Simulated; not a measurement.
Ra⁺ (Z = 88, 87 electrons); electrons: [Rn] 7s1. Computed with the in-house radial solver: Dirac Kohn-Sham, BP86, spin-unpolarised, spherical densities, point nucleus.

Wanted: the number of electrons inside radius r (solid) and the radial density 4πr²ρ (dashed).

The count levels off at 87 electrons. Half of them lie within 0.348 bohr, 90 % within 1.43 bohr and 99 % within 3.63 bohr. The radial density has minima at 0.0192, 0.0792 and 0.224 bohr, where the count stands at 2.1, 10.9 and 30.1; these part the shells that the density resolves.

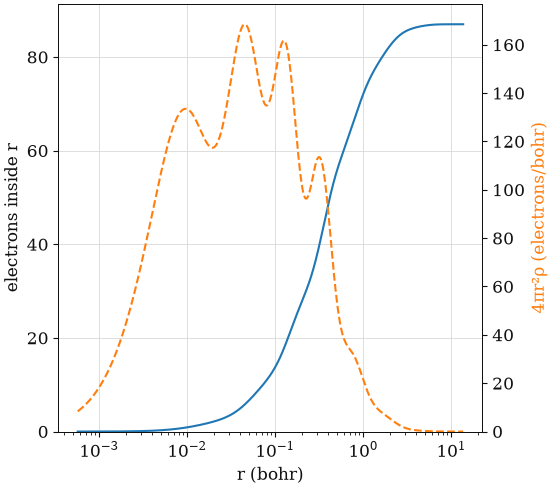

The run behind this took 0.22 s on one thread (processor not recorded).
